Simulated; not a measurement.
Single-point calculation of CH$_{5}$FGa$_{2}$O

System: CH$_{5}$FGa$_{2}$O.
Method: RKS RPBE-d3bjatm/STO-3G.

The geometry comes from this level: PBE0-D4/def2-TZVP.

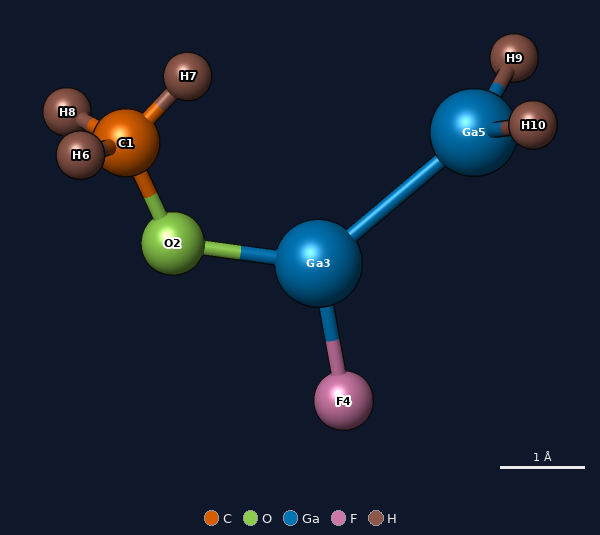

Figure 1. The structure (ball-and-stick view, seen at a tilt; atoms are numbered from 1 in the order of the input). Sticks mark near contacts.

**The input**
```yaml
crystal:
  periodic: [false, false, false]
  atoms:
    - {symbol: C, position_ang: [1.206330, -1.215973, 0.868612]}
    - {symbol: O, position_ang: [0.321992, -1.536840, -0.169328]}
    - {symbol: Ga, position_ang: [-0.769161, -0.351656, -0.927948]}
    - {symbol: F, position_ang: [-1.711562, -1.143273, -2.186322]}
    - {symbol: Ga, position_ang: [-1.075875, 2.044038, -0.455683]}
    - {symbol: H, position_ang: [2.237959, -1.419954, 0.561451]}
    - {symbol: H, position_ang: [1.158525, -0.160328, 1.179768]}
    - {symbol: H, position_ang: [0.988071, -1.827081, 1.751203]}
    - {symbol: H, position_ang: [-2.139936, 2.503129, 0.600011]}
    - {symbol: H, position_ang: [-0.216333, 3.107927, -1.221775]}
basis:
  gaussian: {orbitals: STO-3G}
hamiltonian: {xc: {name: RPBE}, dispersion: d3bjatm}
kpoints: {mp_grid: {grid: [2, 2, 2]}}
```

Run as:
```bash
dft run in.yaml --threads 2 --pin off --events-out ev --progress --plain --max-ram 32768MiB --backend cpu
```

**Output**
```
Error: invalid value for `basis.gaussian`: such a run doesn't read kpoints; remove what it names
```

**What the run reported**

| quantity | value |
| --- | --- |
| outcome | refused by the program |
| hardware | 2 CPU threads, shared host |

**Diagnosis**

This input holds a deliberate fault: key. The program refused the input: “invalid value for `basis.gaussian`: such a run doesn't read kpoints; remove what it names”

Time and hardware: the run behind this (10 atoms in its input) lasted 0.05 s of wall time on 2 threads of AMD EPYC 7R13. The machine was shared with other jobs. The program was a development build.
